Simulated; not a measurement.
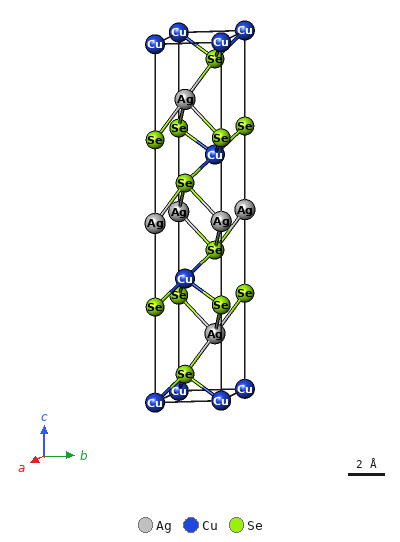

**Figure 1.** The structure as given in the input (ball-and-stick view of the cell 3 times as large as that of the calculation, set on its symmetry axes, seen slightly off an axis). An atom can appear more than once, as a periodic image. Near neighbours in the periodic cell (some may lie outside the picture): Ag has 6 Se at 3.00 Å; Cu has 6 Se at 2.58 Å; Se has 3 Ag at 3.00 Å and 3 Cu at 2.58 Å.

Run report: CuAgSe2, single-point calculation (part 1 of 3)

System: CuAgSe2 (R-3m, 4 atoms in the cell).
Method: DFT PBE+U, scalar-relativistic, plane waves, PAW, Ueff = 4 eV on Cu atom 2 d, spin-polarised.

The structure was built on a prototype by a generator; it need not be a known phase. It belongs to a series of runs on one base structure; here: random orbitals: pairs, high filling. Figures and captions count atoms from 1; the log counts them from 0 in places.

## The input
```yaml
crystal:
  lattice:
    - [1.89115987, 1.09186166, 6.86563198]
    - [-1.89115987, 1.09186166, 6.86563198]
    - [0.0, -2.18372332, 6.86563198]
  atoms:
    - { symbol: Ag, position: [0.5, 0.5, 0.5] }
    - { symbol: Cu, position: [0.0, 0.0, 0.0], spin: 2.0 }
    - { symbol: Se, position: [0.2667, 0.2667, 0.2667] }
    - { symbol: Se, position: [0.7333, 0.7333, 0.7333] }
basis:
  ecutwfc: 420
  ecutrho_ratio: 4
kpoints:
  mp_grid: { grid: [6, 6, 6] }
hamiltonian:
  xc: pbe
  hubbard:
    sites:
      - { site: 1, l: d, u_eff: 4.0, starting_ns: [{ spin: up, occupation_matrix: s1up }, { spin: down, occupation_matrix: s1down }] }
    occupation_matrices:
      s1up:
        matrix:
          - [0.97, 0.0, 0.0, 0.0, 0.0]
          - [0.0, 0.97, 0.0, 0.0, 0.0]
          - [0.0, 0.0, 0.97, 0.0, 0.0]
          - [0.0, 0.0, 0.0, 0.97, 0.0]
          - [0.0, 0.0, 0.0, 0.0, 0.97]
      s1down:
        matrix:
          - [0.97, 0.0, 0.0, 0.0, 0.0]
          - [0.0, 0.73413, 0.0, -0.41042, 0.0]
          - [0.0, 0.0, 0.97, 0.0, 0.0]
          - [0.0, -0.41042, 0.0, 0.25587, 0.0]
          - [0.0, 0.0, 0.0, 0.0, 0.02]
    ns_hold: { iters: 12 }
scf:
  occupations: { method: gaussian, width: 0.05 }
  lower_state_search: "off"
  max_iter: 150
output:
  forces: true
  stress: true
  eigenvalues: true
  populations: true
  hubbard: { sites: [{ site: 1, l: d }] }
magnetization:
  spin_polarized: true
```

Launched with:
```bash
dft run input.yaml --threads 2 --pin off --max-ram 3072MiB --backend cpu --events-out ev --progress --plain --runs-dir out
```

## What the program printed
```
Warning: crystal.symmetry: narrowed to the stabiliser of the occupation matrices — unitary ops 12 → 2; lowered by the specified shell (site 1, l: d); largest admitted image defect 4.4e-16, smallest excluded 3.1e-1 — at a splitting's scale: the group the occupation matrices' own texture admits
basis.fft_grid_basis auto: the FFT boxes are laid along the combinations [[1, 0, -1], [0, 1, -1], [0, 0, 1]] of the cell's own vectors, 3.782, 3.782 and 7.205 Å long. The dense box has 27×27×50 points. Along the cell's own vectors, as sized, it would have 50×50×50, 3.43 times as many. Of the 12 symmetry operations that the crystal satisfies within crystal.symmetry.tolerance (time reversal apart; of a slab, those that keep its plane) the dense box along the cell's own vectors carries 12, and the one as laid loses 8 of those. basis.fft_grid_basis: typed keeps the cell's own vectors: state it where this run's energies or levels are differenced outside the engine with another run's, or held beside a run that keeps those vectors.
Ag: projections on atomic orbitals take those of the free atom [Ar 3d10] 4s2 4p6 4d10 5s1, of charge +0.00 (hamiltonian.pseudopotentials.projection_atoms); the dataset's partial waves leave at most 1.2e-5 of an orbital's norm unspanned inside its sphere
Cu: projections on atomic orbitals take those of the free atom [Ne] 3s2 3p6 3d10 4s1, of charge +0.00 (hamiltonian.pseudopotentials.projection_atoms); the dataset's partial waves leave at most 2.0e-6 of an orbital's norm unspanned inside its sphere
Se: projections on atomic orbitals take those of the free atom [Ar] 3d10 4s2 4p4, of charge +0.00 (hamiltonian.pseudopotentials.projection_atoms); the dataset's partial waves leave at most 2.3e-6 of an orbital's norm unspanned inside its sphere
Engine: dft, x86_64-unknown-linux-gnu
Pseudopotentials: kind: paw
Pseudopotential: Ag, paw, valence charge 19, recommended cutoff 420 eV (normal), Ag.paw
Pseudopotential: Cu, paw, valence charge 19, recommended cutoff 420 eV (normal), Cu.paw
Pseudopotential: Se, paw, valence charge 16, recommended cutoff 420 eV (normal), Se.paw
Functional definition: PBE
  parameter kappa = 0.804
  parameter beta = 0.06672455060314922
  exchange = pbe_x(kappa = kappa, mu = beta*pi^2/3)
  correlation = pbe_c(beta = beta)
Crystal: 4 atoms, lattice volume = 85.060 Å³
Basis set: ecut = 420 eV, 1667 PW (Γ), FFT grids on a1−a3, a2−a3, a3, exchange–correlation on 54×54×100 points (8 copies of the dense FFT grid, shifted against one another)
Bands: 44, of which v1, the nominal top of the filled ones, is band 35 counted from 1 (34 counted from 0)
Symmetry: 2 space group operations
k-points: 112 of 216
Non-local potential: Ag, projectors of the file, l = 0: 3, l = 1: 2, l = 2: 2, l = 3: 1
Non-local potential: Cu, projectors of the file, l = 0: 3, l = 1: 2, l = 2: 3, l = 3: 1
Non-local potential: Se, projectors of the file, l = 0: 2, l = 1: 2, l = 2: 3, l = 3: 1
PAW form: soft (Blöchl's): semilocal exchange-correlation on the pseudo side does not see the compensation charge
PAW one-centre angular grid: Ag, 590 points (default); XC on 64 Gauss nodes
PAW one-centre angular grid: Cu, 590 points (default); XC on 64 Gauss nodes
PAW one-centre angular grid: Se, 590 points (default); XC on 64 Gauss nodes
Initial density: superposition of atomic densities (chi_scale 0.1, normalization cell)
Starting moments: Σ|m| = 2 μB on 1 of 4 sites
Initial wavefunctions: pseudopotential atomic-orbital guess
Functional: x = pbe(κ = 0.804, μ = 0.2195149727645171), c = pbe(β = 0.06672455060314922)
```

The run behind this (4 atoms in its input) took 19 s of wall time on 2 threads of AMD EPYC 9R45 (Zen 5), with a peak memory of 1.1 GiB. The host was shared, and the program was a development build.
